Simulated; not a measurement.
**Ligand exchange: NaCl + C3H9AlS → NaSH + C3H8AlCl**

Species: NaCl, singlet; C3H9AlS `C[CH](C)[AlH][SH]`, singlet; NaSH `[Na][SH]`, singlet; C3H8AlCl `C[CH](C)[AlH][Cl]`, singlet. The partners trade Cl for SH: Na–Cl and Al–SH bonds give way to Na–SH and Al–Cl.

Shapes, held fixed at every level: PBE0-D4/def2-TZVP. Flexible molecules stand in one conformer, not always the lowest. Programs: an electronic-structure code. Electronic energies: no zero-point or thermal term.

```json
{"level": "HF/def2-SVP", "kind": "Hartree–Fock", "ΔE (kJ/mol)": "+29.9", "less CCSD(T)/def2-TZVPP": "+0.9"}
{"level": "HF/def2-TZVPP", "kind": "Hartree–Fock", "ΔE (kJ/mol)": "+30.2", "less CCSD(T)/def2-TZVPP": "+1.2"}
{"level": "r2SCAN-D4/def2-TZVPP", "kind": "meta-GGA", "ΔE (kJ/mol)": "+32.1", "less CCSD(T)/def2-TZVPP": "+3.1"}
{"level": "wB97M-V/def2-TZVPP", "kind": "range-separated hybrid", "ΔE (kJ/mol)": "+28.1", "less CCSD(T)/def2-TZVPP": "-0.9"}
{"level": "B2PLYP/def2-TZVPP", "kind": "double hybrid", "ΔE (kJ/mol)": "+27.4", "less CCSD(T)/def2-TZVPP": "-1.6"}
{"level": "CCSD(T)/def2-SVP", "kind": "coupled cluster or CI", "ΔE (kJ/mol)": "+29.5", "less CCSD(T)/def2-TZVPP": "+0.5"}
{"level": "CCSD/def2-SVP", "kind": "coupled cluster or CI", "ΔE (kJ/mol)": "+29.3", "less CCSD(T)/def2-TZVPP": "+0.3"}
{"level": "CCSD(T)/def2-TZVPP", "kind": "coupled cluster or CI", "ΔE (kJ/mol)": "+29.0", "less CCSD(T)/def2-TZVPP": "0.0"}
```

The highest level, CCSD(T)/def2-TZVPP, gives ΔE = +29.0 kJ/mol; the levels span +27.4 to +32.1. The column of differences is taken from that level and isn't an error. No measured value is set beside it here. Outer-core shells of Na are correlated, in sets that cover them unevenly.

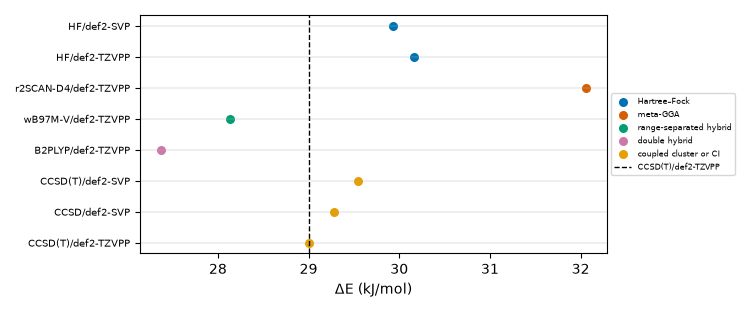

The values of the table, level by level.

Cost: 23 timed runs behind this (inputs of 2 to 14 atoms) took 0.15 s to 15 min of wall time each (median 5.5 s), on 2 to 4 threads of Arm Neoverse V1 (where recorded). Among them: CCSD(T)/def2-SVP single point (4 runs), 0.15 to 8.5 s each; r2SCAN-D4/def2-TZVPP single point (4 runs), 1.1 to 7.5 s each; wB97M-V/def2-TZVPP single point (4 runs), 2 to 18 s each; CCSD(T)/def2-TZVPP single point (4 runs), 0.55 s to 15 min each. Each time covers all that its run computed. Some hosts were shared with other jobs. The program was a development build.
